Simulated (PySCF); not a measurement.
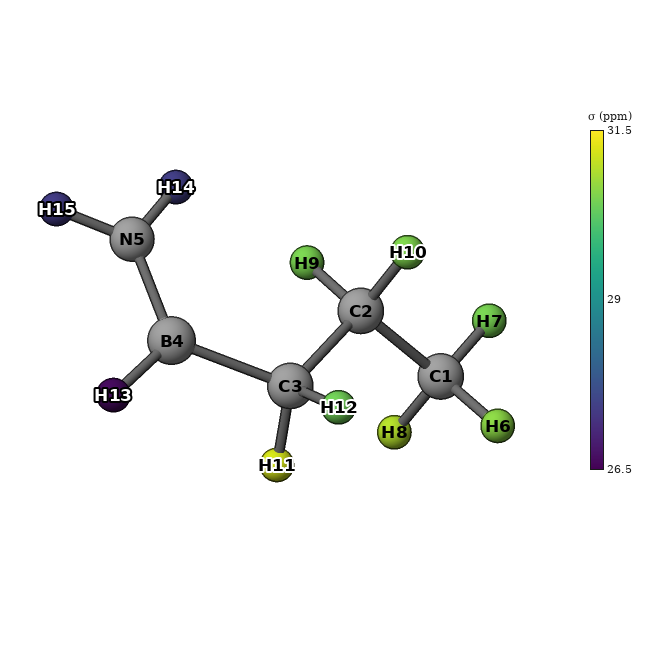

Atoms are coloured by their isotropic NMR shieldings (H only, the others grey). Geometry: an image of a reaction path computed with GFN2-xTB, not a minimum. Level of theory: GIAO PBE0/pcSseg-1 NMR shielding, non-relativistic, gas phase (PySCF 2.14.0).

Which H atom is the most shielded (lowest chemical shift)?

H11 (31.17 ppm).

Which H atom is the least shielded (highest chemical shift)?

H13 (26.66 ppm).

How wide is the range of H shifts?

4.51 ppm.

Give the isotropic NMR shieldings of the H atoms atom by atom.

```
atom  σ (ppm)
  H6    30.62
  H7    30.47
  H8    30.93
  H9    30.50
 H10    30.53
 H11    31.17
 H12    30.42
 H13    26.66
 H14    27.43
 H15    27.39
```

Run time: the PBE0/pcSseg-1 NMR shielding run behind this (15 atoms in its input) needed 33 s of wall time on one thread (processor not recorded).
